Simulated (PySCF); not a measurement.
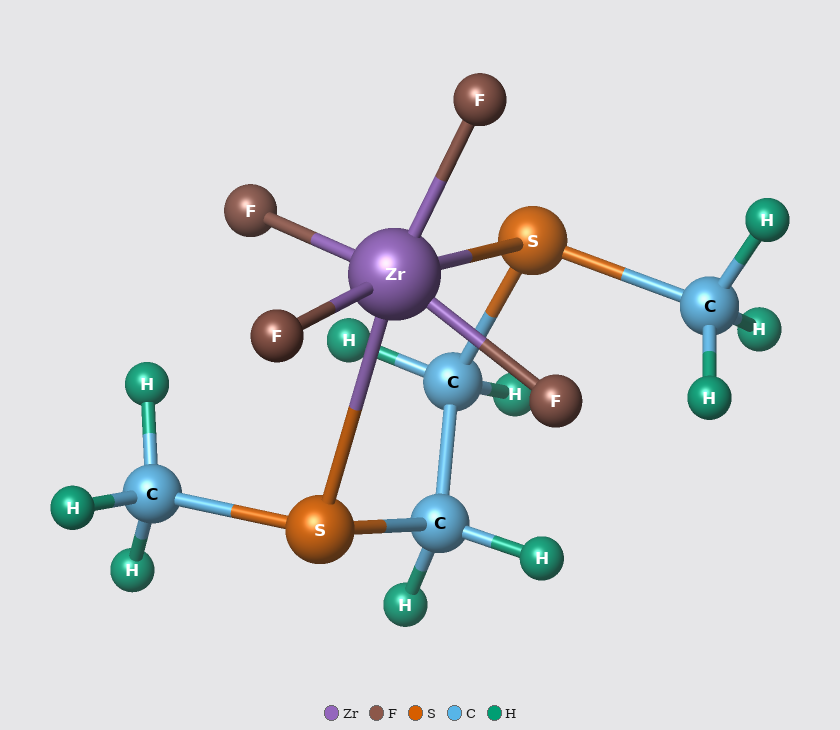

(Drawn from a calculation with PySCF.)

The picture shows a molecular structure as a ball-and-stick model.

The species is neutral and a spin singlet.

What does the picture show?

Formula C₄H₁₀F₄S₂Zr. Its SMILES string is `C[S]1CC[S](C)->[Zr]<-1([F])([F])([F])[F]`. Coordination, clear cases only: 2 S trigonal pyramidal; 4 C tetrahedral.

Run time: the PBE0-D3(BJ)/def2-SVP geometry optimisation behind this (21 atoms in its input) needed 4 min (wall time) on 2 threads of Intel Xeon 6975P-C, with a peak memory of 1.6 GiB. The host was shared with other jobs.
